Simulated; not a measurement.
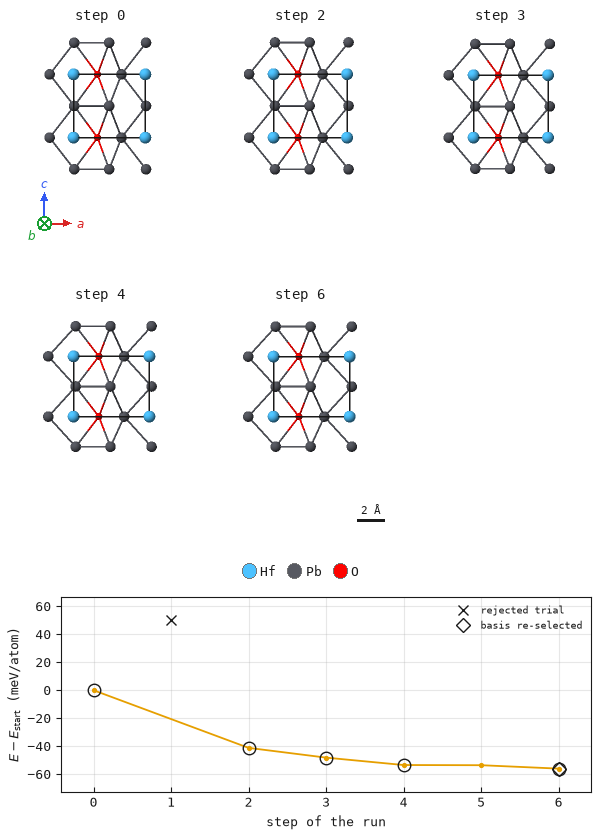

Frames of a relaxation of a crystal of HfPb4O (a generated structure, set up in P-6m2) (coarse preliminary run), marked on the history of the run. The picture is a ball-and-stick view of the cell of the calculation, seen along the b axis.

Method: DFT PBE, scalar-relativistic, plane waves, PAW. Settings: plane-wave cutoff 420 eV; k-point mesh 3 × 3 × 4; occupations gaussian; smearing width 0.1 eV; no spin polarisation; cell and atoms relaxed; force threshold 0.04 eV/Å; at most 70 steps.

**What happens along the run?**

The largest moves relative to the cell, 0.11 Å, are those of Pb atoms. Hf and O stay in place. The drawn cell changes as follows: a = b 6.178 → 6.547 Å (+6.0 %), c 4.716 → 4.472 Å (−5.2 %); the volume changes by +6.5 %. Some distances before and after: O–Pb 2.928 → 2.828 Å, Pb–Pb 2.986 → 3.032 Å, Pb–Pb 3.005 → 2.999 Å. Among the angles between lasting bonds that change: Pb–Pb–Pb 104.3° → 95.0°, Pb–Pb–Pb 64.2° → 71.6°, Pb–Pb–Pb 144.3° → 140.5°. The space group stays P-6m2 (No. 187). Over 4 accepted moves (6 points after the start) the energy falls by 56.0 meV per atom. Largest force component: 1.3 eV/Å at the start, 0.015 eV/Å at the end. The pressure goes from 4.05 to 0.15 GPa. The line search rejected the trial step at point 1 of the run, counted from 0. At 1 point the geometry stayed and the basis and grid were re-selected for the new cell (energy shift of 2.4 meV per atom at most each time). Cost: 82 s on 1 thread of Intel(R) Xeon(R) Processor @ 2.70GHz, on a shared host, peak memory 0.45 GiB. Energy changes below include the shifts from bases selected anew. From step 0 to 2: Pb atoms move most (0.06 Å), volume +5.2 %, energy −41.2 meV per atom. From step 2 to 3: Pb atoms move most (0.02 Å), volume +1.0 %, energy −7.0 meV per atom. From step 3 to 4: Pb atoms move most (0.03 Å), volume +0.2 %, energy −5.3 meV per atom. From step 4 to 6: volume +0.1 %, energy −2.6 meV per atom.

```json
{"step": "0", "E − E(0), meV/atom": "0.00", "largest force component, eV/Å": "1.2757", "pressure, GPa": "4.05", "volume, Å³/atom": "25.978", "note": ""}
{"step": "1", "E − E(0), meV/atom": "49.91", "largest force component, eV/Å": "2.8812", "pressure, GPa": "-0.13", "volume, Å³/atom": "28.662", "note": "rejected"}
{"step": "2", "E − E(0), meV/atom": "-41.20", "largest force component, eV/Å": "0.1836", "pressure, GPa": "0.64", "volume, Å³/atom": "27.317", "note": ""}
{"step": "3", "E − E(0), meV/atom": "-48.16", "largest force component, eV/Å": "0.0264", "pressure, GPa": "0.07", "volume, Å³/atom": "27.586", "note": ""}
{"step": "4", "E − E(0), meV/atom": "-53.45", "largest force component, eV/Å": "0.0676", "pressure, GPa": "0.09", "volume, Å³/atom": "27.629", "note": ""}
{"step": "5", "E − E(0), meV/atom": "-53.58", "largest force component, eV/Å": "0.0154", "pressure, GPa": "0.04", "volume, Å³/atom": "27.668", "note": ""}
{"step": "6", "E − E(0), meV/atom": "-56.02", "largest force component, eV/Å": "0.0151", "pressure, GPa": "0.15", "volume, Å³/atom": "27.668", "note": "same geometry, new basis"}
```
